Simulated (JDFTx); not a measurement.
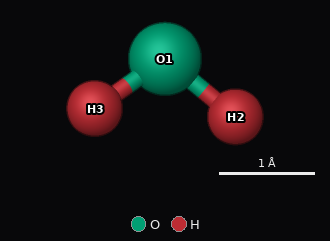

*The structure as given in the input (ball-and-stick view of the molecule without its box, seen at a tilt; atoms are numbered from 1 in the order of the input). An atom can appear more than once, as a periodic image.*

**H$_{2}$O: solvation calculation**

- system: H$_{2}$O (3 atoms in the cell)
- method: Kohn-Sham DFT of a periodic cell, RPBE, PseudoDojo-SR-PBE-0.5-standard, no spin polarisation (JDFTx 1.7.0 (patched build))

### Input
```
lattice \
   18.8972612463     0.0000000000     0.0000000000 \
    0.0000000000    20.7869873709     0.0000000000 \
    0.0000000000     0.0000000000    18.8972612463
coords-type Lattice
ion O      0.4628400000     0.5292090900     0.4823100000 1
ion H      0.5397600000     0.5608636400     0.5279000000 1
ion H      0.4767300000     0.4429545500     0.4789000000 1

ion-species pseudo/O.upf
ion-species pseudo/H.upf
elec-cutoff 42
elec-ex-corr gga-x-rpbe gga-c-pbe
kpoint-folding 1 1 1
elec-n-bands 4
electronic-minimize nIterations 100 energyDiffThreshold 1e-06
fluid LinearPCM
pcm-variant GLSSA13
fluid-solvent H2O
fluid-minimize nIterations 200 knormThreshold 1e-10
initial-state vacuum.$VAR
core-overlap-check none
forces-output-coords Cartesian

dump-name fluid.$VAR
dump End Ecomponents EigStats BandEigs Kpoints Forces ElecDensity Dtot KEdensity
```

Launched with:
```bash
jdftx -c 1 -i fluid.in -o fluid.out
```

### Log
```
*************** JDFTx 1.7.0 (patched build) ***************

Input parsed successfully to the following command list (including defaults):
[... the input with its defaults ...]

---------- Setting up symmetries ----------

Found 16 point-group symmetries of the bravais lattice
Found 1 space-group symmetries with basis
Applied RMS atom displacement 0 bohrs to make symmetries exact.

---------- Initializing the Grid ----------
R =
[      18.8973            0            0  ]
[            0       20.787            0  ]
[            0            0      18.8973  ]
unit cell volume = 7423.17
G =
[   0.332492          0          0  ]
[          0   0.302265          0  ]
[          0          0   0.332492  ]
Minimum fftbox size, Smin = [  112  124  112  ]
Chosen fftbox size, S = [  112  126  112  ]

---------- Exchange Correlation functional ----------
Initialized LibXC exchange functional 'Hammer, Hansen, and Norskov'
Initialized LibXC correlation functional 'Perdew, Burke & Ernzerhof'

---------- Setting up pseudopotentials ----------
Width of ionic core gaussian charges (only for fluid interactions / plotting) set to 0.274221

Reading pseudopotential file 'pseudo/O.upf':
  'O' pseudopotential, 'PBE' functional
  Generated using ONCVPSP code by D. R. Hamann
  6 valence electrons, 2 orbitals, 5 projectors, 936 radial grid points, with lMax = 2
    2S    l: 0   occupation:  2.0   eigenvalue: -0.880572
    2P    l: 1   occupation:  4.0   eigenvalue: -0.331869
  Core radius for overlap checks: 1.39 bohrs.

Reading pseudopotential file 'pseudo/H.upf':
  'H' pseudopotential, 'PBE' functional
  Generated using ONCVPSP code by D. R. Hamann
  1 valence electrons, 1 orbitals, 3 projectors, 1001 radial grid points, with lMax = 1
    1S    l: 0   occupation:  1.0   eigenvalue: -0.238602
  Core radius for overlap checks: 0.96 bohrs.

Initialized 2 species with 3 total atoms.

Folded 1 k-points by 1x1x1 to 1 k-points.

---------- Setting up k-points, bands, fillings ----------
No reducable k-points.
Computing the number of bands and number of electrons
Calculating initial fillings.
nElectrons:   8.000000   nBands: 4   nStates: 1

----- Setting up reduced wavefunction bases (one per k-point) -----
average nbasis = 96493.000 , ideal nbasis = 96506.645

---------- Setting up ewald sum ----------
Optimum gaussian width for ewald sums = 6.480168 bohr.
Real space sum over 1089 unit cells with max indices [  5  4  5  ]
Reciprocal space sum over 2197 terms with max indices [  6  6  6  ]

---------- Allocating electronic variables ----------
Reading eigenvalues from 'vacuum.eigenvals'.
Initializing wave functions:  reading from 'vacuum.wfns'
----- createFluidSolver() ----- (Fluid-side solver setup)
   Initializing fluid molecule 'H2O'
     Initializing site 'O'
       Electron density: proportional to exp(-r/0.36935)*erfc((r-0.51523)/0.36823) with norm 6.826
       Charge density: gaussian nuclear width 0.478731 with net site charge 0.826
       Polarizability: cuspless exponential with width 0.32 and norm 3.73
       Hard sphere radius: 2.57003 bohrs
       Positions in reference frame:
         [ +0.000000 +0.000000 +0.000000 ]
     Initializing site 'H'
       Electron density: proportional to exp(-r/0.34641)*erfc((r-0)/0.390882) with norm 0.587
       Charge density: gaussian nuclear width 0.377945 with net site charge -0.413
       Polarizability: cuspless exponential with width 0.39 and norm 3.3
       Positions in reference frame:
         [ +0.000000 -1.441945 +1.122523 ]
         [ +0.000000 +1.441945 +1.122523 ]
     Net charge: 0   dipole magnitude: 0.927204
     Initializing spherical shell mfKernel with radius 2.61727 Bohr
     deltaS corrections:
       site 'O': -7.54299
       site 'H': -6.83917

Correction to mu due to finite nuclear width = -0.000509191
   Cavity determined by nc: 0.00037 and sigma: 0.6
   Effective cavity tension: 5.4e-06 Eh/bohr^2 to account for cavitation and dispersion.

-------- Electronic minimization -----------
	Linear fluid (dielectric constant: 78.4) occupying 0.960768 of unit cell:	Completed after 17 iterations at
ElecMinimize: Iter:   0  Etot: -17.224848429630445  |grad|_K:  6.773e-05  alpha:  1.000e+00
	Linear fluid (dielectric constant: 78.4) occupying 0.961255 of unit cell:	Completed after 9 iterations at
	Linear fluid (dielectric constant: 78.4) occupying 0.961215 of unit cell:	Completed after 2 iterations at
ElecMinimize: Iter:   1  Etot: -17.226491072344864  |grad|_K:  4.804e-05  alpha:  9.286e-01  linmin:  2.837e-03
	Linear fluid (dielectric constant: 78.4) occupying 0.961593 of unit cell:	Completed after 7 iterations at
	Linear fluid (dielectric constant: 78.4) occupying 0.961469 of unit cell:	Completed after 3 iterations at
ElecMinimize: Iter:   2  Etot: -17.227019089758013  |grad|_K:  2.593e-05  alpha:  5.954e-01  linmin:  7.356e-03
	Linear fluid (dielectric constant: 78.4) occupying 0.961436 of unit cell:	Completed after 4 iterations at
	Linear fluid (dielectric constant: 78.4) occupying 0.961426 of unit cell:	Completed after 1 iterations at
ElecMinimize: Iter:   3  Etot: -17.227216823987568  |grad|_K:  1.552e-05  alpha:  7.626e-01  linmin: -2.875e-02
	Linear fluid (dielectric constant: 78.4) occupying 0.961323 of unit cell:	Completed after 2 iterations at
	Linear fluid (dielectric constant: 78.4) occupying 0.961332 of unit cell:	Completed after 0 iterations at
ElecMinimize: Iter:   4  Etot: -17.227283395713069  |grad|_K:  9.759e-06  alpha:  6.998e-01  linmin: -1.267e-02
	Linear fluid (dielectric constant: 78.4) occupying 0.961273 of unit cell:	Completed after 0 iterations at
	Linear fluid (dielectric constant: 78.4) occupying 0.961277 of unit cell:	Completed after 0 iterations at
ElecMinimize: Iter:   5  Etot: -17.227307742750853  |grad|_K:  6.092e-06  alpha:  6.548e-01  linmin: -1.129e-02
	Linear fluid (dielectric constant: 78.4) occupying 0.961254 of unit cell:	Completed after 1 iterations at
	Linear fluid (dielectric constant: 78.4) occupying 0.961258 of unit cell:	Completed after 0 iterations at
ElecMinimize: Iter:   6  Etot: -17.227315527572422  |grad|_K:  3.454e-06  alpha:  5.575e-01  linmin: -1.058e-01
	Linear fluid (dielectric constant: 78.4) occupying 0.961247 of unit cell:	Completed after 0 iterations at
	Linear fluid (dielectric constant: 78.4) occupying 0.961243 of unit cell:	Completed after 0 iterations at
ElecMinimize: Iter:   7  Etot: -17.227319480344683  |grad|_K:  2.528e-06  alpha:  7.842e-01  linmin: -1.860e-04
	Linear fluid (dielectric constant: 78.4) occupying 0.961230 of unit cell:	Completed after 0 iterations at
	Linear fluid (dielectric constant: 78.4) occupying 0.961235 of unit cell:	Completed after 0 iterations at
ElecMinimize: Iter:   8  Etot: -17.227320271033722  |grad|_K:  1.447e-06  alpha:  4.698e-01  linmin: -1.572e-01
	Linear fluid (dielectric constant: 78.4) occupying 0.961229 of unit cell:	Completed after 0 iterations at
	Linear fluid (dielectric constant: 78.4) occupying 0.961228 of unit cell:	Completed after 0 iterations at
ElecMinimize: Iter:   9  Etot: -17.227320806585233  |grad|_K:  9.480e-07  alpha:  5.715e-01  linmin:  1.223e-05
ElecMinimize: Converged (|Delta Etot|<1.000000e-06 for 2 iters).
Setting wave functions to eigenvectors of Hamiltonian
WARNING: the partial cores' own exchange and correlation, taken off the total, pulls at atoms by up to 2.3e-03 Eh/a0
   and adds -0.000 GPa to the pressure: cores overlap, or the grid is coarse for them. See exc-core.

# Ionic positions in lattice coordinates:
ion O   0.462840000000000   0.529209090000000   0.482310000000000 1
ion H   0.539760000000000   0.560863640000000   0.527900000000000 1
ion H   0.476730000000000   0.442954550000000   0.478900000000000 1

# Forces in Cartesian coordinates:
force O  -0.006803253681984   0.007164409621672  -0.004234069822721 1
force H   0.004563737800171   0.001538333633285   0.002644498747706 1
force H   0.001218146503371  -0.005397291107310   0.000036699280553 1

# Energy components:
   A_diel =       -0.0145775275214770
   Eewald =        2.3375075562125507
       EH =       16.8157821593475134
     Eloc =      -41.4277836920329463
      Enl =       -2.8472233827812929
      Exc =       -4.9244803217810453
 Exc_core =        0.5314272745757065
       KE =       12.3020271273957587
-------------------------------------
     Etot =      -17.2273208065852330

IonicMinimize: Iter:   0  Etot: -17.227320806585233  |grad|_K:  4.366e-03
IonicMinimize: None of the convergence criteria satisfied after 0 iterations.

#--- Lowdin population analysis ---
# oxidation-state O -0.781
# oxidation-state H +0.456 +0.456

Dumping 'fluid.eigStats' ...
	eMin: -0.911286 at state 0 ( [ +0.000000 +0.000000 +0.000000 ] spin 0 )
	HOMO: -0.252259 at state 0 ( [ +0.000000 +0.000000 +0.000000 ] spin 0 )
	mu  : unavailable
	LUMO: unavailable
	eMax: -0.252259 at state 0 ( [ +0.000000 +0.000000 +0.000000 ] spin 0 )
	HOMO-LUMO gap: unavailable
	Optical gap  : unavailable
Done!
```

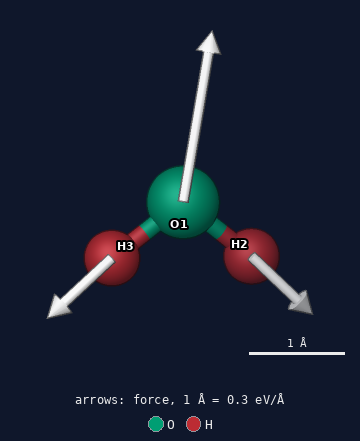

*Forces on the atoms as white arrows (ball-and-stick view of the molecule without its box, seen at a tilt; atoms are numbered from 1 in the order of the input).*

The largest act on O1 (0.55 eV/Å); H2, H3 (0.28 eV/Å). The geometry is not a stationary point of this energy.

### Summary

| quantity | value |
| --- | --- |
| outcome | converged |
| electrons treated | 8 |
| free energy | −468.7793 eV |
| largest force (length of the vector) | 0.553 eV/Å |
| hardware | 1 thread of Arm Neoverse V2, 112 GiB of memory available, shared host |
| wall time | 38 s |
| peak memory | 0.48 GiB |

### Notes

Notes on the run: WARNING: the partial cores' own exchange and correlation, taken off the total, pulls at atoms by up to 2.3e-03 Eh/a0. Points of doubt noted for this run: forces on coarse density grid.
